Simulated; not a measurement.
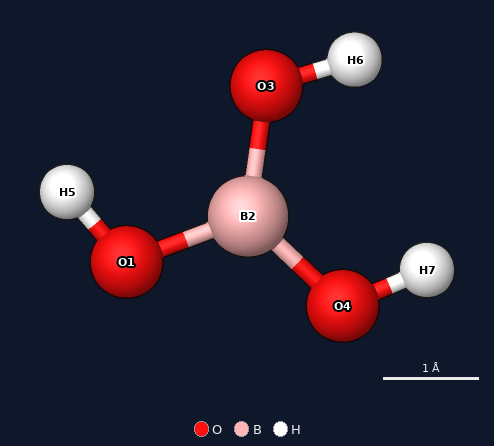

**Figure 1.** The starting structure (ball-and-stick view, seen on its broad side; atoms are numbered from 1 in the order of the input). Bond lengths as drawn: B–O 1.37 to 1.39 Å and H–O 0.97 Å.

**Run report: BH3O3, geometry relaxation**

System: BH3O3, SMILES OB(O)O.
Method: RKS B3LYP-D4/def2-TZVPP.

Figures and captions count atoms from 1; the log counts them from 0 in places.

Input file
```yaml
crystal:
  periodic: [false, false, false]
  atoms:
    - { symbol: O, position_ang: [-1.22095195, -0.77518395, -0.00734007] }
    - { symbol: B, position_ang: [-0.0843005, -0.01108909, 0.05007664] }
    - { symbol: O, position_ang: [-0.22023813, 1.36134438, 0.19286035] }
    - { symbol: O, position_ang: [1.11224827, -0.6884645, -0.04197886] }
    - { symbol: H, position_ang: [-2.00942353, -0.2129881, 0.08174895] }
    - { symbol: H, position_ang: [0.6204582, 1.84394213, 0.24901978] }
    - { symbol: H, position_ang: [1.89276764, -0.11296087, -0.02180679] }
basis:
  gaussian: { orbitals: def2-TZVPP }
hamiltonian:
  xc: { name: B3LYP }
  dispersion: d4
relax:
  f_tol: 0.002
  max_steps: 150
```

Launch command:
```bash
dft run input.yaml --threads 4 --pin off --max-ram 10240MiB --backend cpu --events-out ev --progress --plain --runs-dir out
```

What the program printed
```
The last accepted step is kept in [file] (removed where the run ends without a failure and the disk answers)
Engine: dft, x86_64-unknown-linux-gnu
Functional definition: B3LYP
  parameter a0 = 0.2
  parameter ax = 0.72
  parameter ac = 0.81
  exchange = (1 - a0 - ax)*slater_x + ax*b88_x + a0*exact_x
  correlation = (1 - ac)*vwn_rpa_c + ac*lyp_c
799 factors; their error is unknown
mean field evaluation 1: about -6862.7159 eV, gradient 8.5e1 eV
mean field evaluation 2: about -6845.8954 eV, gradient 1.3e2 eV
mean field evaluation 4: about -6873.8257 eV, gradient 4.9e0 eV
mean field evaluation 8: about -6873.8598 eV, gradient 5.4e-2 eV
mean field evaluation 16: about -6873.8724 eV, gradient 3.3e-5 eV
mean field -6873.87236617 eV, -252.6101501789 hartree, gradient 3.3e-5 eV, S^2 0.000000; 0 other end points of the search recorded, 0 dependent functions left out
the calculation of the forces begins
reference -6873.87257749 eV, -252.6101579446 hartree; 16, 16 occupied and 150, 150 virtual orbitals, 799 factors
relax step   1: F+E_penalty+E_count = -6874.00883068 eV  Δ(F+E_penalty+E_count) = +0.000e0 eV  max|allowed force component| = 6.739e-1 eV/Å  Δτ_max = 0.0000 Å  (27 SCF iters, accepted)
these checks for a lower state are left out or cut short: starts, cluster_reference, orbital_swaps, neighbouring_geometries, increment
799 factors; their error is unknown
mean field -6873.88717062 eV, -252.6106942323 hartree, gradient 2.3e-5 eV, S^2 0.000000; 0 other end points of the search recorded, 0 dependent functions left out
the calculation of the forces begins
reference -6873.88738136 eV, -252.6107019769 hartree; 16, 16 occupied and 150, 150 virtual orbitals, 799 factors
relax step   2: F+E_penalty+E_count = -6874.02371512 eV  Δ(F+E_penalty+E_count) = -1.488e-2 eV  max|allowed force component| = 2.802e-1 eV/Å  Δτ_max = 0.0087 Å  (33 SCF iters, accepted)
these checks for a lower state are left out or cut short: starts, cluster_reference, orbital_swaps, neighbouring_geometries, increment
799 factors; their error is unknown
mean field -6873.89080415 eV, -252.6108277618 hartree, gradient 2.3e-5 eV, S^2 0.000000; 0 other end points of the search recorded, 0 dependent functions left out
the calculation of the forces begins
reference -6873.89101475 eV, -252.6108355012 hartree; 16, 16 occupied and 150, 150 virtual orbitals, 799 factors
relax step   3: F+E_penalty+E_count = -6874.02737638 eV  Δ(F+E_penalty+E_count) = -3.661e-3 eV  max|allowed force component| = 5.477e-2 eV/Å  Δτ_max = 0.0089 Å  (33 SCF iters, accepted)
these checks for a lower state are left out or cut short: starts, cluster_reference, orbital_swaps, neighbouring_geometries, increment
799 factors; their error is unknown
mean field evaluation 32: about -6873.8770 eV, gradient 1.3e0 eV
mean field -6873.89166714 eV, -252.6108594764 hartree, gradient 2.2e-5 eV, S^2 0.000000; 0 other end points of the search recorded, 0 dependent functions left out
the calculation of the forces begins
reference -6873.89187811 eV, -252.6108672294 hartree; 16, 16 occupied and 150, 150 virtual orbitals, 799 factors
relax step   4: F+E_penalty+E_count = -6874.02814397 eV  Δ(F+E_penalty+E_count) = -7.676e-4 eV  max|allowed force component| = 2.309e-2 eV/Å  Δτ_max = 0.0160 Å  (33 SCF iters, accepted)
these checks for a lower state are left out or cut short: starts, cluster_reference, orbital_swaps, neighbouring_geometries, increment
799 factors; their error is unknown
mean field -6873.89166990 eV, -252.6108595777 hartree, gradient 2.2e-5 eV, S^2 0.000000; 0 other end points of the search recorded, 0 dependent functions left out
the calculation of the forces begins
reference -6873.89188083 eV, -252.6108673291 hartree; 16, 16 occupied and 150, 150 virtual orbitals, 799 factors
relax step   5: F+E_penalty+E_count = -6874.02816450 eV  Δ(F+E_penalty+E_count) = -2.053e-5 eV  max|allowed force component| = 8.992e-3 eV/Å  Δτ_max = 0.0027 Å  (33 SCF iters, accepted)
these checks for a lower state are left out or cut short: starts, cluster_reference, orbital_swaps, neighbouring_geometries, increment
799 factors; their error is unknown
mean field -6873.89167481 eV, -252.6108597581 hartree, gradient 2.2e-5 eV, S^2 0.000000; 0 other end points of the search recorded, 0 dependent functions left out
the calculation of the forces begins
reference -6873.89188574 eV, -252.6108675096 hartree; 16, 16 occupied and 150, 150 virtual orbitals, 799 factors
relax step   6: F+E_penalty+E_count = -6874.02816947 eV  Δ(F+E_penalty+E_count) = -4.970e-6 eV  max|allowed force component| = 4.136e-4 eV/Å  Δτ_max = 0.0005 Å  (34 SCF iters, accepted)
799 factors; their error is unknown
mean field evaluation 64: about -6873.8804 eV, gradient 5.4e-1 eV
```

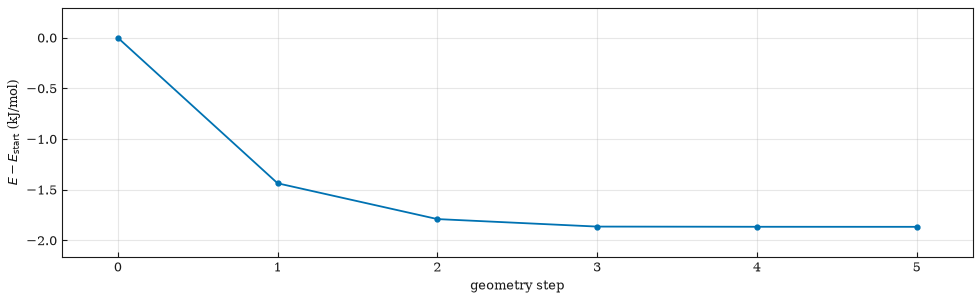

**Figure 2.** Progress of the relaxation, step by step (the first geometry is step 0 here and step 1 in the log).

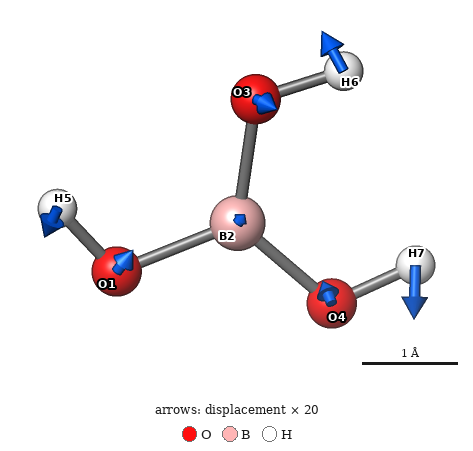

**Figure 3.** The starting structure with the displacements as blue arrows, magnified 20 times (ball-and-stick view, seen at an oblique angle). The two geometries are laid on each other by the best rigid fit. The largest move after the best rigid fit is that of H7, 0.029 Å. By element the largest moves are H 0.029 Å, O 0.016 Å, B 0.007 Å. Among the contacts that change: O1–H5 0.972 → 0.959 Å, B2–O4 1.378 → 1.371 Å, O1–B2 1.371 → 1.364 Å, B2–O3 1.387 → 1.380 Å. Among the angles that change: B2–O1–H5 110.3° → 112.4°. Over 5 geometry steps the energy falls by 1.87 kJ/mol. The largest force component goes from 0.67 to 0.00041 eV/Å. (Atoms are counted from 1 in the order of the input.)

```
mean field -6873.89167481 eV, -252.6108597581 hartree, gradient 2.2e-5 eV, S^2 0.000000; 1 other end points of the search recorded, 0 dependent functions left out
the calculation of the forces begins
reference -6873.89188574 eV, -252.6108675096 hartree; 16, 16 occupied and 150, 150 virtual orbitals, 799 factors
Total energy: -6874.02838040 eV, -252.6158835957 hartree
Atom 0 at    -1.215697    -0.760836    -0.002459 Å, force     0.000124     0.000038    -0.000148 eV/Å
Atom 1 at    -0.081778    -0.005164     0.051560 Å, force    -0.000396    -0.000019     0.000061 eV/Å
Atom 2 at    -0.209888     1.360303     0.205063 Å, force     0.000023     0.000118     0.000153 eV/Å
Atom 3 at     1.106820    -0.679491    -0.053138 Å, force     0.000414    -0.000217     0.000019 eV/Å
Atom 4 at    -2.011738    -0.230978     0.076247 Å, force     0.000026     0.000019     0.000052 eV/Å
Atom 5 at     0.605812     1.861339     0.239499 Å, force    -0.000050     0.000147    -0.000121 eV/Å
Atom 6 at     1.897029    -0.140574    -0.014192 Å, force    -0.000140    -0.000086    -0.000017 eV/Å
Dipole moment:     0.289991     0.538711     0.051880 e Å
```

Trajectory as extended XYZ (Å, eV, eV/Å), 6 frames, from step=1 to step=6
```
7
Properties=species:S:1:pos:R:3:forces:R:3 step=1 energy=-6874.00883
O    -1.2210   -0.7752   -0.0073   -0.2636   0.6358   0.0930
B    -0.0843   -0.0111    0.0501   -0.0697  -0.1983  -0.0250
O    -0.2202    1.3613    0.1929    0.6740   0.0075   0.0141
O     1.1122   -0.6885   -0.0420    0.2449   0.6356   0.0358
H    -2.0094   -0.2130    0.0817    0.4229  -0.4215  -0.0698
H     0.6205    1.8439    0.2490   -0.5807  -0.2327  -0.0337
H     1.8928   -0.1130   -0.0218   -0.4278  -0.4263  -0.0143
7
Properties=species:S:1:pos:R:3:forces:R:3 step=2 energy=-6874.02372
O    -1.2187   -0.7688   -0.0049   -0.0316   0.2802   0.0361
B    -0.0831   -0.0091    0.0503   -0.0549  -0.1417  -0.0088
O    -0.2160    1.3600    0.1952    0.2511  -0.0698  -0.0028
O     1.1104   -0.6839   -0.0435    0.0182   0.2741   0.0137
H    -2.0042   -0.2172    0.0794    0.0900  -0.1636  -0.0254
H     0.6133    1.8443    0.2472   -0.1834  -0.0220  -0.0078
H     1.8888   -0.1207   -0.0211   -0.0895  -0.1573  -0.0050
7
Properties=species:S:1:pos:R:3:forces:R:3 step=3 energy=-6874.02738
O    -1.2169   -0.7633   -0.0036    0.0359   0.0315   0.0113
B    -0.0824   -0.0080    0.0523   -0.0209  -0.0399  -0.0224
O    -0.2119    1.3585    0.1982    0.0113  -0.0386   0.0058
O     1.1083   -0.6802   -0.0461   -0.0336   0.0249   0.0034
H    -2.0053   -0.2231    0.0772   -0.0548  -0.0165  -0.0022
H     0.6084    1.8501    0.2448    0.0126   0.0521   0.0019
H     1.8904   -0.1294   -0.0202    0.0495  -0.0135   0.0022
7
Properties=species:S:1:pos:R:3:forces:R:3 step=4 energy=-6874.02814
O    -1.2152   -0.7606   -0.0023    0.0049   0.0029  -0.0001
B    -0.0815   -0.0042    0.0517   -0.0067   0.0003   0.0002
O    -0.2100    1.3617    0.2044   -0.0041  -0.0231  -0.0018
O     1.1066   -0.6799   -0.0523   -0.0077   0.0052   0.0002
H    -2.0125   -0.2326    0.0759    0.0032   0.0050   0.0007
H     0.6054    1.8628    0.2405    0.0086   0.0035  -0.0005
H     1.8979   -0.1426   -0.0154    0.0020   0.0062   0.0013
7
Properties=species:S:1:pos:R:3:forces:R:3 step=5 energy=-6874.02816
O    -1.2160   -0.7608   -0.0029    0.0011  -0.0032   0.0008
B    -0.0819   -0.0055    0.0514    0.0090   0.0064   0.0001
O    -0.2097    1.3599    0.2049   -0.0029   0.0069   0.0011
O     1.1070   -0.6793   -0.0529   -0.0017  -0.0070  -0.0010
H    -2.0118   -0.2307    0.0767   -0.0008   0.0002  -0.0008
H     0.6058    1.8614    0.2396   -0.0022  -0.0041  -0.0003
H     1.8972   -0.1404   -0.0142   -0.0025   0.0008   0.0002
7
Properties=species:S:1:pos:R:3:forces:R:3 step=6 energy=-6874.02817
O    -1.2157   -0.7608   -0.0025    0.0001   0.0000  -0.0001
B    -0.0818   -0.0052    0.0516   -0.0004   0.0000   0.0001
O    -0.2099    1.3603    0.2051    0.0000   0.0001   0.0002
O     1.1068   -0.6795   -0.0531    0.0004  -0.0002   0.0000
H    -2.0117   -0.2310    0.0762    0.0000   0.0000   0.0001
H     0.6058    1.8613    0.2395   -0.0001   0.0001  -0.0001
H     1.8970   -0.1406   -0.0142   -0.0001  -0.0001   0.0000
```

Results in brief

```tsv
quantity	value
outcome	converged
total energy	−6874.0284 eV
mean-field energy	−6873.8919 eV
SCF solution under orbital rotations	stable
largest force (length of the vector) at the end	under 0.001 eV/Å
hardware	4 threads of AMD EPYC (Zen 5), 128 GiB of memory available, shared host
wall time	4.3 s (CPU time 15 s)
peak memory	0.3 GiB
```
